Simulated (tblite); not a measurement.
# Si$_{3}$PNH$_{9}$O$_{2}$: geometry relaxation (part 1 of 2)

- system: Si$_{3}$PNH$_{9}$O$_{2}$, multiplicity 2
- method: GFN2-xTB geometry optimisation, gas phase (tblite 0.8.0)

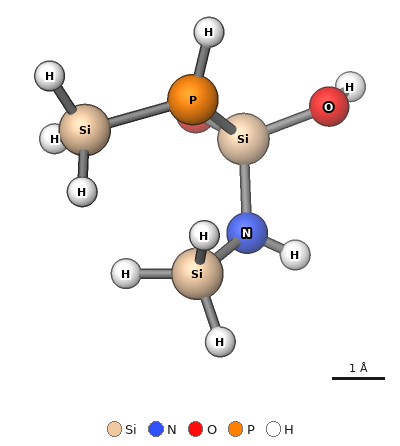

Figure 1. The starting structure (ball-and-stick view, seen at a tilt).

### Input
```
{"job": {"kind": "relax", "xc": "GFN2-xTB", "basis": "xTB"}, "charge": 0, "multiplicity": 2}
Si     2.283142    -0.252280    -0.777398
N      2.088395    -1.571418    -2.015039
Si     0.510339    -2.456412    -2.012688
O      3.820228    -0.496574     0.072468
P      0.632807    -0.358740     0.648281
Si    -1.357517     0.004524    -0.184281
O      2.263295     1.320796    -1.567133
H      2.927663    -2.156911    -2.186092
H      0.622646    -3.678744    -2.700675
H      0.107518    -2.717133    -0.675791
H     -0.479140    -1.632375    -2.624220
H      4.631509     0.068045    -0.062861
H      0.879689     0.193052     1.891332
H     -2.174515     0.595983     0.838177
H     -1.905354    -1.213553    -0.596581
H     -1.247323     0.878400    -1.261137
```

The first line tells a small driver script what to run in tblite; the rest is the geometry in Å.

Machine: 1 CPU thread, shared host.

Launch command:
```bash
OMP_NUM_THREADS=1 python <driver script> task.json out
```

### The program's output
```
step      E/eV     max force
  0    -635.82873    7.007
  1    -637.17617    3.944
  2    -636.86729   15.519
  3    -637.73014    1.459
  4    -637.80511    0.985
  5    -637.87298    0.622
  6    -637.89783    0.623
  7    -637.94325    0.533
  8    -637.96644    0.511
  9    -638.00911    0.594
 10    -638.04434    0.809
 11    -638.07209    0.682
 12    -638.09073    0.355
 13    -638.10762    0.340
 14    -638.13122    0.705
 15    -638.16573    0.907
 16    -638.19768    0.626
 17    -638.21812    0.410
 18    -638.23577    0.557
 19    -638.24596    0.925
 20    -638.26185    0.623
 21    -638.27837    0.273
 22    -638.29274    0.264
 23    -638.30294    0.288
 24    -638.31453    0.345
 25    -638.32530    0.302
 26    -638.33087    0.210
 27    -638.33385    0.136
 28    -638.33645    0.143
 29    -638.34001    0.261
 30    -638.34411    0.236
 31    -638.34730    0.194
 32    -638.34915    0.099
 33    -638.35033    0.109
 34    -638.35148    0.105
 35    -638.35288    0.115
 36    -638.35424    0.084
 37    -638.35571    0.084
 38    -638.35724    0.127
 39    -638.35874    0.108
 40    -638.36024    0.112
 41    -638.36201    0.102
 42    -638.36418    0.132
 43    -638.36635    0.135
 44    -638.36796    0.099
 45    -638.36907    0.084
 46    -638.37010    0.074
 47    -638.37144    0.117
 48    -638.37305    0.156
 49    -638.37452    0.133
 50    -638.37557    0.068
 51    -638.37638    0.069
 52    -638.37725    0.084
 53    -638.37844    0.121
 54    -638.38009    0.135
 55    -638.38196    0.103
 56    -638.38344    0.090
 57    -638.38436    0.088
 58    -638.38503    0.070
 59    -638.38583    0.088
 60    -638.38705    0.130
 61    -638.38850    0.125
 62    -638.38986    0.075
 63    -638.39056    0.059
 64    -638.39092    0.054
 65    -638.39142    0.066
 66    -638.39265    0.095
 67    -638.39401    0.094
 68    -638.39508    0.069
 69    -638.39567    0.041
 70    -638.39595    0.036
 71    -638.39617    0.065
 72    -638.39644    0.037
 73    -638.39679    0.042
 74    -638.39738    0.050
 75    -638.39766    0.045
 76    -638.39795    0.031
 77    -638.39813    0.034
 78    -638.39832    0.036
 79    -638.39860    0.035
 80    -638.39900    0.052
 81    -638.39948    0.055
 82    -638.39989    0.047
 83    -638.40016    0.027
 84    -638.40032    0.026
 85    -638.40047    0.044
 86    -638.40066    0.040
 87    -638.40092    0.069
 88    -638.40124    0.049
 89    -638.40159    0.035
 90    -638.40175    0.033
 91    -638.40195    0.035
 92    -638.40224    0.047
 93    -638.40265    0.065
 94    -638.40322    0.073
 95    -638.40385    0.065
 96    -638.40435    0.045
 97    -638.40464    0.031
 98    -638.40477    0.027
 99    -638.40488    0.022
100    -638.40499    0.024
101    -638.40510    0.033
102    -638.40525    0.044
103    -638.40545    0.047
104    -638.40567    0.036
105    -638.40589    0.039
106    -638.40606    0.040
107    -638.40623    0.050
108    -638.40638    0.043
109    -638.40652    0.024
110    -638.40661    0.024
111    -638.40668    0.025
112    -638.40677    0.033
113    -638.40688    0.032
114    -638.40700    0.030
115    -638.40709    0.028
116    -638.40716    0.027
117    -638.40721    0.015
118    -638.40725    0.018
119    -638.40730    0.020
120    -638.40736    0.022
121    -638.40742    0.023
122    -638.40747    0.016
123    -638.40750    0.016
124    -638.40754    0.017
125    -638.40758    0.020
126    -638.40760    0.016
127    -638.40762    0.010
128    -638.40763    0.009
129    -638.40764    0.010
130    -638.40765    0.012
131    -638.40766    0.009
132    -638.40767    0.008
133    -638.40767    0.006
```

### Trajectory as extended XYZ (Å, eV, eV/Å), 28 frames, from step=0 to step=133
```
16
Properties=species:S:1:pos:R:3:forces:R:3 step=0 energy=-635.82873
Si    2.2831   -0.2523   -0.7774    3.8110   4.3420  -3.9650
N     2.0884   -1.5714   -2.0150   -0.9180  -0.7150   1.2470
Si    0.5103   -2.4564   -2.0127    2.4670   1.4170  -0.3720
O     3.8202   -0.4966    0.0725   -0.9280   0.6850  -0.8850
P     0.6328   -0.3587    0.6483    0.0030  -0.8260   1.0150
Si   -1.3575    0.0045   -0.1843    0.0850   0.6870   1.0260
O     2.2633    1.3208   -1.5671   -0.3680  -5.1060   2.9340
H     2.9277   -2.1569   -2.1861   -0.9390   0.7950   0.2910
H     0.6226   -3.6787   -2.7007    0.3020  -1.0280  -0.6450
H     0.1075   -2.7171   -0.6758   -0.3170  -0.3270   1.1550
H    -0.4791   -1.6324   -2.6242   -0.4770   0.5850  -0.4360
H     4.6315    0.0680   -0.0629   -1.9130  -0.7940  -0.0850
H     0.8797    0.1931    1.8913   -0.0370   0.3530  -0.2140
H    -2.1745    0.5960    0.8382   -0.3010   0.2150   0.5340
H    -1.9054   -1.2136   -0.5966   -0.6390  -1.3910  -0.2710
H    -1.2473    0.8784   -1.2611    0.1660   1.1090  -1.3290
16
Properties=species:S:1:pos:R:3:forces:R:3 step=5 energy=-637.87298
Si    2.4729   -0.1911   -0.9396   -0.1050   0.0620  -0.0330
N     2.0779   -1.5716   -1.9118   -0.1600  -0.5980  -0.0660
Si    0.5777   -2.4215   -2.0201   -0.0940  -0.0360   0.1550
O     3.7461   -0.4936    0.0255    0.0370  -0.4130   0.0700
P     0.6749   -0.4380    0.6738    0.0160  -0.2520   0.0900
Si   -1.3610    0.0336   -0.1668    0.1180   0.0790   0.0950
O     2.2215    1.2040   -1.4781   -0.2470   0.4610  -0.0820
H     2.8834   -2.1155   -2.1723    0.0430   0.0170  -0.0160
H     0.6569   -3.7056   -2.7267    0.3170   0.1650  -0.0340
H     0.1047   -2.7309   -0.6412    0.0750  -0.0740  -0.1030
H    -0.4779   -1.6058   -2.6434    0.2240   0.0640  -0.0670
H     4.5282    0.0392   -0.0750   -0.1120   0.0900  -0.0190
H     0.8667    0.2338    1.8841   -0.1770   0.2020  -0.2630
H    -2.2014    0.6173    0.8841    0.0490   0.0180   0.0170
H    -1.9302   -1.2573   -0.5920   -0.0060   0.1810   0.1770
H    -1.2371    0.9296   -1.3141    0.0220   0.0330   0.0780
16
Properties=species:S:1:pos:R:3:forces:R:3 step=10 energy=-638.04434
Si    2.4531   -0.1802   -1.0021   -0.2600   0.0360  -0.0060
N     2.0785   -1.6546   -1.8553    0.1060   0.3940  -0.0270
Si    0.5545   -2.4489   -1.9986    0.2980   0.1030  -0.0620
O     3.7181   -0.5882   -0.0441   -0.0760   0.2700  -0.3730
P     0.6748   -0.5455    0.7088   -0.0130   0.0120   0.0130
Si   -1.3079    0.0668   -0.1243   -0.0570  -0.0130  -0.0570
O     2.1381    1.2503   -1.4500    0.0580  -0.7660   0.2540
H     2.9007   -2.1319   -2.1882   -0.1130  -0.0380   0.0720
H     0.7930   -3.6626   -2.7569    0.0960  -0.1700  -0.1470
H     0.1094   -2.7797   -0.6377   -0.1490  -0.1410   0.0080
H    -0.3987   -1.5670   -2.6781    0.0060   0.0040   0.0030
H     4.4361    0.0398   -0.0633   -0.0250  -0.0480   0.1580
H     0.7955    0.3334    1.7757    0.0160   0.2120  -0.0650
H    -2.1793    0.6360    0.9037    0.0870   0.1350   0.1190
H    -1.9405   -1.1937   -0.5200   -0.0570  -0.0280   0.0050
H    -1.2221    0.9529   -1.2833    0.0830   0.0390   0.1050
16
Properties=species:S:1:pos:R:3:forces:R:3 step=15 energy=-638.16573
Si    2.3691   -0.2298   -0.9721    0.4650  -0.3130   0.2570
N     2.0807   -1.6452   -1.8922   -0.0890  -0.1650  -0.1490
Si    0.5969   -2.4805   -2.0168   -0.3200  -0.2860  -0.1690
O     3.7272   -0.6123   -0.1778    0.3260  -0.1180   0.2190
P     0.6623   -0.5905    0.7618   -0.2070   0.3050   0.0620
Si   -1.3057    0.0777   -0.1008    0.0280   0.0110   0.1530
O     2.0327    1.1798   -1.3950   -0.4850   0.7600  -0.0970
H     2.8980   -2.1564   -2.1612    0.2370  -0.0240   0.1000
H     0.9206   -3.6652   -2.8152   -0.0550   0.0120   0.0200
H     0.0683   -2.8634   -0.6816    0.0390  -0.0410  -0.2090
H    -0.3271   -1.5579   -2.6866   -0.0650  -0.0860   0.0260
H     4.3813    0.0556    0.0097   -0.1620   0.0350   0.0080
H     0.7640    0.4808    1.6531    0.1710  -0.0490  -0.1580
H    -2.1144    0.7050    0.9620    0.1500  -0.0060  -0.0390
H    -1.9783   -1.1649   -0.4734   -0.0900  -0.0390  -0.0530
H    -1.1724    0.9938   -1.2274    0.0550   0.0040   0.0290
16
Properties=species:S:1:pos:R:3:forces:R:3 step=20 energy=-638.26185
Si    2.3793   -0.2508   -0.9653   -0.2430   0.2850  -0.2470
N     2.0764   -1.6537   -1.9238    0.0960  -0.0370   0.1640
Si    0.5977   -2.5315   -2.0664    0.1640   0.1670  -0.0020
O     3.7773   -0.6423   -0.2267   -0.1370   0.2310  -0.0580
P     0.6316   -0.5630    0.7967    0.1760  -0.0850  -0.0660
Si   -1.3131    0.0868   -0.0734   -0.0590  -0.0380  -0.1130
O     1.8860    1.1544   -1.3198    0.1550  -0.5090   0.3240
H     2.9238   -2.1675   -2.1072   -0.0520  -0.0310   0.0750
H     0.9879   -3.6879   -2.8637   -0.0860  -0.0780  -0.0710
H     0.0439   -2.9379   -0.7577    0.0380  -0.0660  -0.0810
H    -0.3102   -1.5734   -2.6921   -0.1410  -0.0810  -0.0900
H     4.3212    0.0828    0.0671    0.0090  -0.0160   0.0680
H     0.7935    0.5847    1.5486    0.1470   0.1190   0.0160
H    -2.0447    0.7558    1.0044   -0.0740   0.0230   0.0740
H    -2.0211   -1.1472   -0.4542    0.0240   0.1520   0.0220
H    -1.1262    1.0174   -1.1800   -0.0160  -0.0380  -0.0160
16
Properties=species:S:1:pos:R:3:forces:R:3 step=25 energy=-638.32530
Si    2.3538   -0.2746   -0.9766    0.0110  -0.2290   0.1750
N     2.1006   -1.6923   -1.9095   -0.0500   0.0470   0.0160
Si    0.6224   -2.5534   -2.1303   -0.0320  -0.0680  -0.0730
O     3.7879   -0.5933   -0.2898    0.0620   0.0550   0.0110
P     0.6484   -0.5321    0.8230    0.0060   0.0510   0.0500
Si   -1.3136    0.1086   -0.0448    0.1540   0.0220   0.0760
O     1.7473    1.1038   -1.1772   -0.0920   0.2640  -0.1140
H     2.9552   -2.2075   -2.0306    0.0220  -0.1190   0.0000
H     1.0141   -3.7181   -2.9301   -0.0450   0.0980  -0.0590
H     0.0419   -3.0318   -0.8656    0.0120  -0.0090   0.0770
H    -0.3400   -1.6262   -2.7341    0.0750  -0.0710  -0.0740
H     4.2612    0.1079    0.1485   -0.0450   0.0210   0.0010
H     0.8786    0.6969    1.4323    0.0480  -0.1190  -0.0380
H    -1.9978    0.8003    1.0532   -0.0940  -0.0020   0.0180
H    -2.0651   -1.0893   -0.4338    0.0280   0.0310   0.0240
H    -1.0916    1.0277   -1.1483   -0.0600   0.0270  -0.0920
16
Properties=species:S:1:pos:R:3:forces:R:3 step=30 energy=-638.34411
Si    2.3347   -0.2815   -0.9461   -0.0330   0.1660  -0.0960
N     2.0995   -1.6967   -1.8955   -0.0630  -0.0640   0.0230
Si    0.6220   -2.5588   -2.1351   -0.0450  -0.0340   0.0500
O     3.7914   -0.5724   -0.2931   -0.0070  -0.0450   0.0320
P     0.6633   -0.5370    0.8272   -0.0010  -0.0310  -0.0100
Si   -1.2886    0.1250   -0.0351   -0.0860   0.0960   0.0050
O     1.7403    1.1076   -1.1808    0.0530  -0.2290   0.0150
H     2.9440   -2.2333   -2.0181   -0.0240   0.0620   0.0640
H     0.9955   -3.7041   -2.9640    0.0120   0.0160  -0.0360
H     0.0523   -3.0356   -0.8551    0.0360   0.0300  -0.0740
H    -0.3333   -1.6506   -2.7693    0.0170  -0.0020  -0.0280
H     4.2520    0.1270    0.1582   -0.0180   0.0790   0.0100
H     0.9144    0.6821    1.4300    0.0690   0.0200   0.0510
H    -2.0230    0.7953    1.0538    0.0650  -0.0160  -0.0510
H    -2.0482   -1.0665   -0.4226    0.0340  -0.0510   0.0110
H    -1.1129    1.0260   -1.1679   -0.0100   0.0030   0.0330
16
Properties=species:S:1:pos:R:3:forces:R:3 step=35 energy=-638.35288
Si    2.3370   -0.2879   -0.9500    0.0220  -0.1030   0.0460
N     2.0871   -1.7108   -1.8782    0.0600   0.0110   0.0070
Si    0.6148   -2.5712   -2.1467    0.0160   0.0210  -0.0210
O     3.7944   -0.5628   -0.2844   -0.0450   0.0760   0.0190
P     0.6646   -0.5321    0.8319   -0.0070   0.0170   0.0190
Si   -1.2873    0.1423   -0.0306    0.0070  -0.0440  -0.0310
O     1.7211    1.0872   -1.1780   -0.0250   0.0850  -0.0610
H     2.9378   -2.2372   -1.9861    0.0100  -0.0520   0.0060
H     0.9909   -3.6976   -2.9966    0.0370  -0.0340  -0.0300
H     0.0594   -3.0441   -0.8702   -0.0540  -0.0340   0.0250
H    -0.3304   -1.6683   -2.7971   -0.0260   0.0430  -0.0220
H     4.2297    0.1555    0.1680   -0.0450  -0.0280  -0.0440
H     0.9602    0.6821    1.4311    0.0000  -0.0210   0.0220
H    -2.0203    0.8018    1.0568    0.0110   0.0460   0.0230
H    -2.0332   -1.0634   -0.4124    0.0430  -0.0090   0.0180
H    -1.1223    1.0333   -1.1710   -0.0040   0.0260   0.0230
16
Properties=species:S:1:pos:R:3:forces:R:3 step=40 energy=-638.36024
Si    2.3121   -0.3069   -0.9440   -0.0230   0.0590  -0.0340
N     2.0890   -1.7375   -1.8653   -0.0150  -0.0080   0.0270
Si    0.6130   -2.5853   -2.1687    0.0500   0.0130  -0.0300
O     3.7762   -0.5376   -0.2840   -0.0120  -0.0880   0.0190
P     0.6630   -0.5261    0.8530    0.0410  -0.0100  -0.0460
Si   -1.2813    0.1558   -0.0230    0.0420   0.0160   0.0570
O     1.6892    1.0638   -1.1936   -0.0300  -0.0140  -0.0410
H     2.9401   -2.2690   -1.9468   -0.0180  -0.0310   0.0120
H     1.0216   -3.6905   -3.0405   -0.0310   0.0110   0.0480
H     0.0418   -3.0730   -0.8960   -0.0170   0.0070  -0.1110
H    -0.3184   -1.6683   -2.8323    0.0360  -0.0310   0.0530
H     4.1868    0.1888    0.1724    0.0180   0.0740   0.0110
H     0.9978    0.6877    1.4287   -0.0340   0.0050   0.0370
H    -1.9964    0.8341    1.0677   -0.0090  -0.0060   0.0000
H    -2.0027   -1.0692   -0.3867    0.0020   0.0170   0.0000
H    -1.1283    1.0597   -1.1546    0.0000  -0.0140  -0.0010
16
Properties=species:S:1:pos:R:3:forces:R:3 step=45 energy=-638.36907
Si    2.2945   -0.3094   -0.9526    0.0280  -0.0250  -0.0030
N     2.0955   -1.7659   -1.8371    0.0060   0.0040  -0.0360
Si    0.6234   -2.5896   -2.1982   -0.0350  -0.0240   0.0110
O     3.7450   -0.5225   -0.2529   -0.0050   0.0840   0.0070
P     0.6810   -0.5211    0.8551    0.0110  -0.0060   0.0220
Si   -1.2638    0.1705   -0.0044   -0.0040   0.0230   0.0070
O     1.6567    1.0459   -1.2460    0.0190  -0.0240  -0.0350
H     2.9369   -2.3150   -1.9002    0.0080   0.0370   0.0560
H     1.0373   -3.6885   -3.0675    0.0060  -0.0390  -0.0230
H     0.0101   -3.0958   -0.9593   -0.0340  -0.0250   0.0030
H    -0.3023   -1.6679   -2.8507    0.0120   0.0510  -0.0220
H     4.1429    0.2389    0.1597    0.0220  -0.0220  -0.0110
H     1.0235    0.6770    1.4618   -0.0240   0.0010  -0.0020
H    -1.9790    0.8637    1.0776    0.0000  -0.0470   0.0160
H    -1.9590   -1.0730   -0.3613   -0.0280   0.0590   0.0060
H    -1.1394    1.0793   -1.1377    0.0170  -0.0440   0.0050
16
Properties=species:S:1:pos:R:3:forces:R:3 step=50 energy=-638.37557
Si    2.2788   -0.3230   -0.9614   -0.0160   0.0570  -0.0240
N     2.0975   -1.7898   -1.8326   -0.0130  -0.0050   0.0560
Si    0.6269   -2.6082   -2.2294    0.0270   0.0210  -0.0180
O     3.7252   -0.4874   -0.2425    0.0280  -0.0240  -0.0170
P     0.6966   -0.5180    0.8732   -0.0330   0.0250   0.0320
Si   -1.2459    0.1897    0.0221   -0.0030  -0.0390  -0.0100
O     1.6181    1.0120   -1.2925    0.0180   0.0160  -0.0190
H     2.9385   -2.3426   -1.8297   -0.0080  -0.0460   0.0110
H     1.0618   -3.7004   -3.1034   -0.0220   0.0240   0.0100
H    -0.0338   -3.1386   -1.0240    0.0110  -0.0060   0.0050
H    -0.2718   -1.6524   -2.8747    0.0420  -0.0040  -0.0190
H     4.1140    0.2832    0.1601   -0.0030   0.0090  -0.0220
H     1.0347    0.6885    1.4682    0.0140  -0.0200  -0.0110
H    -1.9578    0.8762    1.1064   -0.0090  -0.0070   0.0530
H    -1.9481   -1.0455   -0.3340   -0.0640  -0.0220  -0.0050
H    -1.1315    1.0831   -1.1196    0.0300   0.0200  -0.0210
16
Properties=species:S:1:pos:R:3:forces:R:3 step=55 energy=-638.38196
Si    2.2710   -0.3151   -0.9835    0.0250  -0.0770   0.0500
N     2.0969   -1.8185   -1.7903    0.0310  -0.0210   0.0060
Si    0.6340   -2.6152   -2.2510   -0.0190  -0.0040   0.0550
O     3.7107   -0.4634   -0.2444   -0.0250   0.0350  -0.0370
P     0.6955   -0.5200    0.9001    0.0170  -0.0360  -0.0690
Si   -1.2397    0.1973    0.0413   -0.0950   0.0270   0.0290
O     1.6020    1.0022   -1.3540    0.0140   0.0350  -0.0100
H     2.9300   -2.3845   -1.7594   -0.0400   0.0150   0.0480
H     1.0743   -3.6967   -3.1324    0.0080  -0.0060  -0.0150
H    -0.0619   -3.1728   -1.0738    0.0240   0.0460  -0.0510
H    -0.2181   -1.6323   -2.9131   -0.0070   0.0030  -0.0080
H     4.0866    0.3226    0.1406    0.0240  -0.0010  -0.0130
H     1.0479    0.6902    1.4747    0.0100   0.0380   0.0070
H    -1.9441    0.8705    1.1489    0.0440  -0.0190  -0.0760
H    -1.9706   -1.0253   -0.3093   -0.0130  -0.0030  -0.0100
H    -1.1111    1.0876   -1.1081    0.0030  -0.0330   0.0930
16
Properties=species:S:1:pos:R:3:forces:R:3 step=60 energy=-638.38705
Si    2.2566   -0.3209   -0.9899    0.0060  -0.0160  -0.0150
N     2.0997   -1.8477   -1.7575   -0.0630   0.0460   0.0180
Si    0.6448   -2.6218   -2.2763    0.0160   0.0180  -0.0820
O     3.6969   -0.4284   -0.2490    0.0420  -0.0220   0.0090
P     0.7044   -0.5156    0.9021   -0.0220   0.0210  -0.0130
Si   -1.2497    0.1981    0.0685    0.0950  -0.0820  -0.0330
O     1.5863    0.9802   -1.4123   -0.0030   0.0130   0.0100
H     2.9161   -2.4271   -1.6676    0.0480  -0.0430   0.0470
H     1.0909   -3.6988   -3.1636    0.0170   0.0270   0.0020
H    -0.0956   -3.1961   -1.1445   -0.0310   0.0090   0.0690
H    -0.1741   -1.6150   -2.9447    0.0040  -0.0070  -0.0040
H     4.0675    0.3679    0.1192    0.0050   0.0070  -0.0290
H     1.0626    0.6965    1.4824   -0.0220  -0.0430  -0.0520
H    -1.9204    0.8786    1.1780   -0.0700   0.0430   0.0620
H    -1.9914   -1.0157   -0.2909    0.0010   0.0110   0.0110
H    -1.0913    1.0922   -1.0677   -0.0230   0.0200   0.0020
```

Run time: the GFN2-xTB geometry optimisation behind this (16 atoms in its input) took 7.5 s on one thread of Arm Neoverse V2. The machine was shared, so the time is rough.
